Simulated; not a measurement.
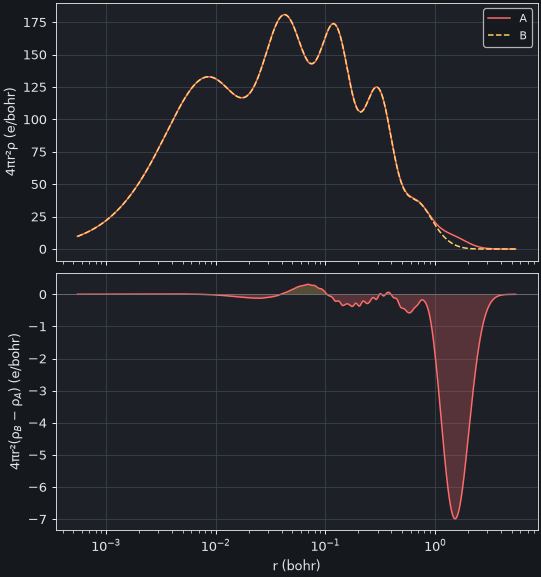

Two charge states of uranium were computed: U¹²⁺ in [Xe] 4f14 5d10 6s2; U⁴⁺ in [Xe] 4f14 5d9 5f3 6s2 6p6 (high spin). Theory: scalar-relativistic Kohn-Sham, PBE, spin-polarised, spherical densities, finite nucleus (computed with the in-house radial solver).

The plot shows both radial densities and the radial density of run B less that of run A; on the logarithmic r axis, areas aren't charges.

> Which run is A and which is B? Where does the charge move?

A is U⁴⁺ in [Xe] 4f14 5d9 5f3 6s2 6p6 (high spin); B is U¹²⁺ in [Xe] 4f14 5d10 6s2. B holds hardly more charge than A anywhere and 8.0 electrons fewer where it is negative (most at r = 1.5 bohr), a net change of −8. The energy of B less that of A is 783.4 eV.

Timing: of two timed runs behind this, the shorter took 0.38 s of wall time and the longer 0.42 s, on one thread (processor not recorded).
